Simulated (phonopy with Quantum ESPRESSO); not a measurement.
# TaO₂: zone-centre modes as displacements

A single layer of TaO₂ with a hexagonal cell, 2.2 Å from its lowest to its highest nuclei; a = 2.998 Å in the plane. The arrows show how the atoms move in two of the vibrations at the zone centre; half a period later all arrows turn round. Modes computed with LDA in Quantum ESPRESSO and phonopy by finite displacements in a 1 × 1 × 1 supercell (18 × 18 × 1 k-points for the unit cell).

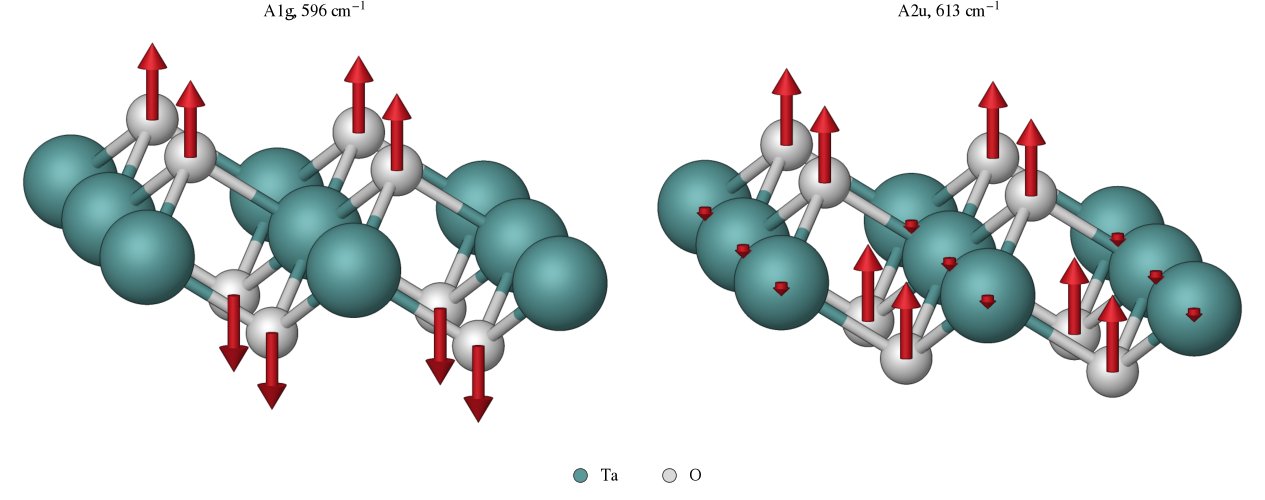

- The A1g mode at 596 cm⁻¹: the Ta atom stays at rest and the O atoms move.
- The A2u mode at 613 cm⁻¹: O has 85 % of the kinetic energy.

Run time: 5.4 min on 4 threads of AMD EPYC (Zen 3), shared host (Quantum ESPRESSO, forces on displaced supercells, LDA, TaO2, 3 atoms, k-mesh 18×18×1, supercell 1×1×1).

[This study's Quantum ESPRESSO runs used version 7.5.]
